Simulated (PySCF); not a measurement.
Geometry relaxation, with input and output: C$_{4}$H$_{4}$ClFSi

System: C$_{4}$H$_{4}$ClFSi.
Method: PBE0-D3(BJ)/def2-SVP geometry optimisation, gas phase (PySCF 2.14.0).

It belongs to a series of runs on one base structure; here: constitutional isomer.

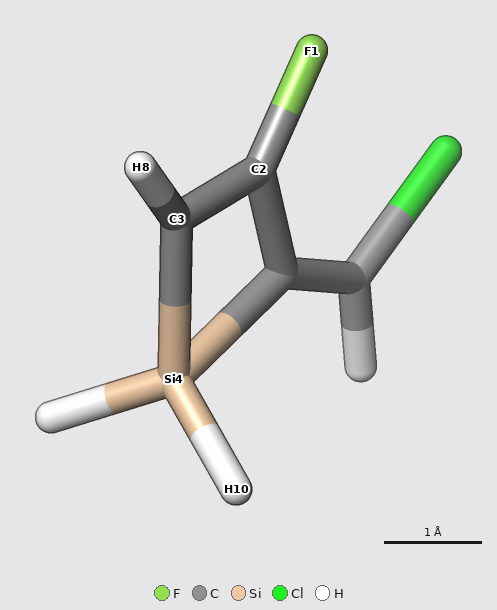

Figure 1. The structure as given in the input (stick view, seen at a tilt; atoms are numbered from 1 in the order of the input). Bond lengths as drawn: C–C 1.31 to 1.46 Å, C–Cl 1.74 Å, C–F 1.34 Å, C–H 1.07 to 1.08 Å, C–Si 1.87 to 1.88 Å and H–Si 1.46 to 1.48 Å.

## Input file
```
{"job": {"xc": "PBE0", "basis": "def2-SVP", "d3": "d3bj", "grid": 1, "shake": 0.01, "kind": "geom"}, "charge": 0, "multiplicity": 1}
F      1.496180     1.768480     0.519120
C      0.400220     1.006960     0.363890
C     -0.887050     1.273850     0.701740
Si    -1.455460    -0.394620     0.089230
C      0.397180    -0.327890    -0.224580
C      1.355180    -1.076500    -0.721340
Cl     3.030690    -0.619810    -0.816700
H     -1.225680     2.178820     1.163610
H     -2.315170    -0.397770    -1.090780
H     -1.919150    -1.367810     1.106060
H      1.161170    -2.069530    -1.105930
```

The first line tells a small driver script what to run in PySCF; the rest is the geometry in Å.

Run on 1 CPU thread, shared host.

Run as:
```bash
OMP_NUM_THREADS=1 python <driver script> task.json out
```

## Output
```
step   0  E = -1003.33213951  max force = 0.023811
step   1  E = -1003.33434061  max force = 0.008659
step   2  E = -1003.33499156  max force = 0.004948
step   3  E = -1003.33524101  max force = 0.002961
step   4  E = -1003.33539688  max force = 0.001701
step   5  E = -1003.33543416  max force = 0.001317
step   6  E = -1003.33544328  max force = 0.001217
step   7  E = -1003.33546545  max force = 0.000453
step   8  E = -1003.33546766  max force = 0.000389
optimisation converged
```

## Trajectory as extended XYZ (Å, eV, eV/Å), 9 frames, from step=0 to step=8
```
11
Properties=species:S:1:pos:R:3:forces:R:3 step=0 energy=-27302.05815
F     1.4962    1.7685    0.5191   -1.0561  -0.6177  -0.1176
C     0.4002    1.0070    0.3639    0.1492   0.2624   0.0880
C    -0.8871    1.2738    0.7017    0.4698   0.1117   0.0247
Si   -1.4555   -0.3946    0.0892    0.3882   0.4401   0.4238
C     0.3972   -0.3279   -0.2246   -0.0921   0.4610   0.2618
C     1.3552   -1.0765   -0.7213    1.2244  -0.5798  -0.4233
Cl    3.0307   -0.6198   -0.8167   -0.2948  -0.0899   0.0016
H    -1.2257    2.1788    1.1636   -0.3871   0.5949   0.3289
H    -2.3152   -0.3978   -1.0908   -0.3787  -0.0964  -0.4638
H    -1.9191   -1.3678    1.1061   -0.0753  -0.1381   0.0649
H     1.1612   -2.0695   -1.1059    0.0524  -0.3480  -0.1890
11
Properties=species:S:1:pos:R:3:forces:R:3 step=1 energy=-27302.11805
F     1.2729    1.9494   -0.0067    0.4453   0.1858   0.0696
C     0.3417    1.0550    0.2191   -0.2468  -0.0279  -0.0967
C    -0.8660    1.2742    0.7918   -0.1135  -0.1134   0.0740
Si   -1.3892   -0.4591    0.3349    0.0355   0.1094  -0.1011
C     0.4235   -0.3405   -0.2127   -0.0720  -0.0844  -0.1019
C     1.3874   -1.0799   -0.7696   -0.1499  -0.0083   0.0346
Cl    2.9719   -0.5087   -1.1223    0.0940   0.0229  -0.0287
H    -1.2294    2.2086    1.2196   -0.0281  -0.0241  -0.0619
H    -2.3525   -0.5554   -0.8062    0.0145  -0.0309   0.0905
H    -1.7616   -1.4386    1.3883    0.0019  -0.0675   0.0847
H     1.2344   -2.1265   -1.0488    0.0191   0.0384   0.0370
11
Properties=species:S:1:pos:R:3:forces:R:3 step=2 energy=-27302.13576
F     1.3431    1.9185    0.0678   -0.1212   0.0608   0.1192
C     0.3473    1.0675    0.2193   -0.0722  -0.2544  -0.0810
C    -0.8793    1.2793    0.7610    0.1097   0.2452   0.0489
Si   -1.3929   -0.4605    0.3324    0.0403   0.0579  -0.1446
C     0.4107   -0.3255   -0.2318    0.0878  -0.0622  -0.0105
C     1.3758   -1.0663   -0.7818   -0.0295  -0.0581   0.0141
Cl    2.9662   -0.5065   -1.1421    0.0080   0.0148  -0.0046
H    -1.2535    2.2103    1.1843   -0.0355   0.0037   0.0197
H    -2.3707   -0.5874   -0.7878   -0.0403  -0.0418   0.0371
H    -1.7385   -1.4345    1.4083    0.0483   0.0349   0.0228
H     1.2249   -2.1165   -1.0422    0.0046  -0.0008  -0.0212
11
Properties=species:S:1:pos:R:3:forces:R:3 step=3 energy=-27302.14255
F     1.3490    1.9136    0.1496   -0.0469  -0.1042  -0.0808
C     0.3442    1.0581    0.2188    0.0458   0.1522   0.1292
C    -0.8871    1.2946    0.7388    0.0715  -0.1297  -0.0828
Si   -1.3888   -0.4529    0.3253   -0.1113   0.0054  -0.1060
C     0.4097   -0.3298   -0.2526    0.0036   0.0746   0.1456
C     1.3741   -1.0750   -0.7971    0.0384   0.0409   0.0022
Cl    2.9658   -0.5104   -1.1542   -0.0321  -0.0122   0.0072
H    -1.2622    2.2257    1.1614    0.0299  -0.0133   0.0265
H    -2.3871   -0.6094   -0.7702   -0.0526  -0.0523  -0.0046
H    -1.7093   -1.4113    1.4256    0.0606   0.0506  -0.0054
H     1.2250   -2.1247   -1.0581   -0.0068  -0.0121  -0.0311
11
Properties=species:S:1:pos:R:3:forces:R:3 step=4 energy=-27302.14679
F     1.3515    1.9099    0.1366   -0.0298  -0.0338  -0.0147
C     0.3462    1.0592    0.2208    0.0479   0.0295   0.0399
C    -0.8850    1.2919    0.7389   -0.0051  -0.0142  -0.0160
Si   -1.3929   -0.4526    0.3202   -0.0536   0.0167  -0.0875
C     0.4090   -0.3284   -0.2480    0.0044  -0.0024   0.0614
C     1.3738   -1.0730   -0.7928    0.0098   0.0327  -0.0264
Cl    2.9660   -0.5067   -1.1403    0.0020  -0.0146  -0.0013
H    -1.2574    2.2211    1.1677    0.0085  -0.0019   0.0120
H    -2.3971   -0.6184   -0.7711   -0.0137  -0.0239   0.0141
H    -1.7033   -1.4057    1.4248    0.0297   0.0139   0.0195
H     1.2221   -2.1189   -1.0694   -0.0001  -0.0019  -0.0010
11
Properties=species:S:1:pos:R:3:forces:R:3 step=5 energy=-27302.14781
F     1.3540    1.9079    0.1495    0.0067   0.0033   0.0106
C     0.3463    1.0612    0.2263    0.0133  -0.0163  -0.0141
C    -0.8890    1.2933    0.7335   -0.0322   0.0197   0.0121
Si   -1.3957   -0.4514    0.3125   -0.0090   0.0120  -0.0355
C     0.4086   -0.3233   -0.2494    0.0624   0.0160   0.0154
C     1.3745   -1.0655   -0.7962   -0.0159  -0.0677  -0.0447
Cl    2.9762   -0.5232   -1.1379   -0.0345   0.0404   0.0226
H    -1.2611    2.2196    1.1689   -0.0007   0.0028   0.0010
H    -2.4095   -0.6363   -0.7674    0.0087  -0.0024   0.0107
H    -1.6857   -1.3961    1.4290    0.0058  -0.0043   0.0162
H     1.2145   -2.1080   -1.0813   -0.0046  -0.0036   0.0058
11
Properties=species:S:1:pos:R:3:forces:R:3 step=6 energy=-27302.14806
F     1.3651    1.8947    0.1653    0.0054   0.0290   0.0244
C     0.3498    1.0569    0.2289   -0.0059  -0.0304  -0.0425
C    -0.8891    1.2952    0.7247   -0.0235   0.0250   0.0175
Si   -1.3990   -0.4497    0.3068    0.0199   0.0002   0.0158
C     0.4063   -0.3253   -0.2536   -0.0288  -0.0626   0.0068
C     1.3698   -1.0685   -0.8031    0.0013   0.0477  -0.0019
Cl    2.9666   -0.5015   -1.1246    0.0322  -0.0256  -0.0231
H    -1.2581    2.2210    1.1639   -0.0024   0.0047  -0.0043
H    -2.4220   -0.6507   -0.7607    0.0124   0.0104  -0.0007
H    -1.6723   -1.3841    1.4368   -0.0115  -0.0071   0.0029
H     1.2160   -2.1096   -1.0970    0.0009   0.0087   0.0052
11
Properties=species:S:1:pos:R:3:forces:R:3 step=7 energy=-27302.14866
F     1.3605    1.9004    0.1642    0.0001   0.0015   0.0037
C     0.3482    1.0581    0.2285   -0.0003  -0.0011  -0.0070
C    -0.8899    1.2949    0.7279   -0.0057   0.0009  -0.0002
Si   -1.3967   -0.4507    0.3104   -0.0008   0.0008  -0.0040
C     0.4079   -0.3254   -0.2513    0.0055  -0.0115   0.0233
C     1.3718   -1.0676   -0.8013   -0.0035   0.0086  -0.0184
Cl    2.9692   -0.5089   -1.1361    0.0005  -0.0012  -0.0013
H    -1.2607    2.2214    1.1639    0.0013   0.0012  -0.0002
H    -2.4142   -0.6450   -0.7634    0.0025  -0.0003  -0.0004
H    -1.6786   -1.3894    1.4351    0.0003   0.0009   0.0023
H     1.2154   -2.1095   -1.0903    0.0000   0.0002   0.0022
11
Properties=species:S:1:pos:R:3:forces:R:3 step=8 energy=-27302.14872
F     1.3604    1.9004    0.1667    0.0006  -0.0003   0.0012
C     0.3481    1.0579    0.2296   -0.0010   0.0016  -0.0036
C    -0.8905    1.2947    0.7278   -0.0022  -0.0009  -0.0009
Si   -1.3963   -0.4513    0.3110   -0.0012   0.0003  -0.0032
C     0.4084   -0.3255   -0.2504    0.0070  -0.0056   0.0200
C     1.3717   -1.0667   -0.8028   -0.0033   0.0034  -0.0140
Cl    2.9687   -0.5081   -1.1394   -0.0017   0.0012  -0.0005
H    -1.2614    2.2214    1.1633    0.0006   0.0006   0.0000
H    -2.4131   -0.6467   -0.7631    0.0009  -0.0011  -0.0006
H    -1.6780   -1.3892    1.4365    0.0003   0.0011   0.0011
H     1.2151   -2.1086   -1.0919    0.0001  -0.0002   0.0006
```

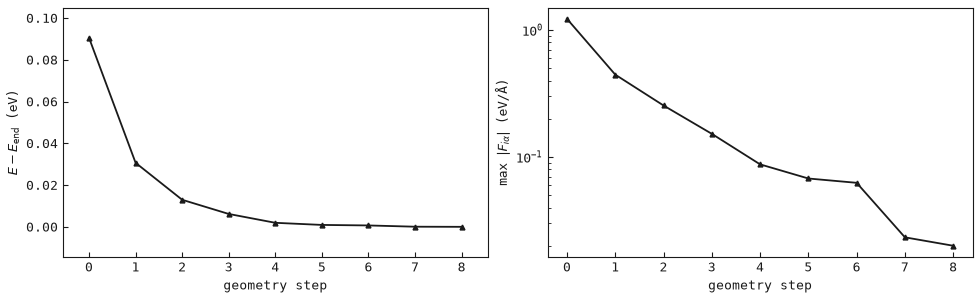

Figure 2. Progress of the relaxation, step by step (steps are counted from 0).

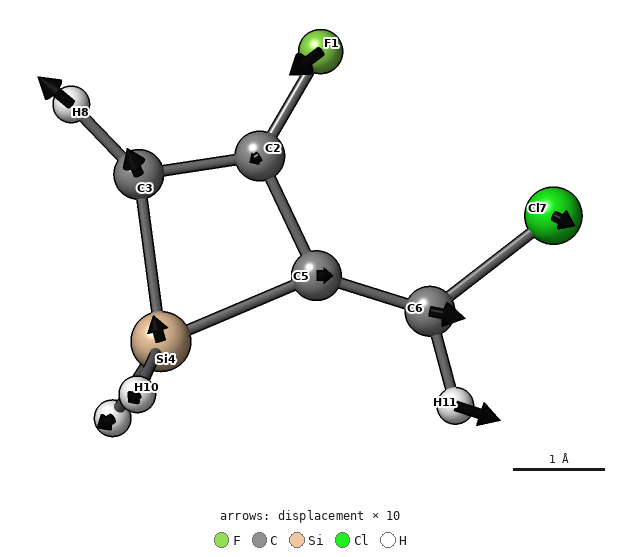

Figure 3. The starting structure with the displacements as black arrows, magnified 10 times (ball-and-stick view, seen at a tilt). The two geometries are laid on each other by the best rigid fit. The atom that moves furthest after the best rigid fit is H11 (0.053 Å). Largest moves by element: H 0.053 Å, F 0.050 Å, C 0.041 Å, Si 0.031 Å, Cl 0.028 Å. Among the contacts that change: Si4–H9 1.460 → 1.492 Å, F1–C2 1.344 → 1.319 Å, C5–C6 1.313 → 1.335 Å, C3–H8 1.071 → 1.089 Å. Among the angles that change: C3–C2–C5 106.2° → 108.8°, C2–C3–H8 125.0° → 127.3°, C2–C5–Si4 88.1° → 85.8°. After 8 geometry steps the energy has fallen by 0.091 eV. Largest force component: 1.2 eV/Å at the start, 0.02 eV/Å at the end. (Atoms are counted from 1 in the order of the input.)

## Results in brief

| quantity | value |
| --- | --- |
| outcome | converged |
| total energy | −1003.335468 hartree |
| dipole moment | 2.00 D |
| point group | Cs |
| wall time | 63 s |
| peak memory | 0.53 GiB |

Hardware used: one thread of Arm Neoverse V1. The machine was shared with other jobs.
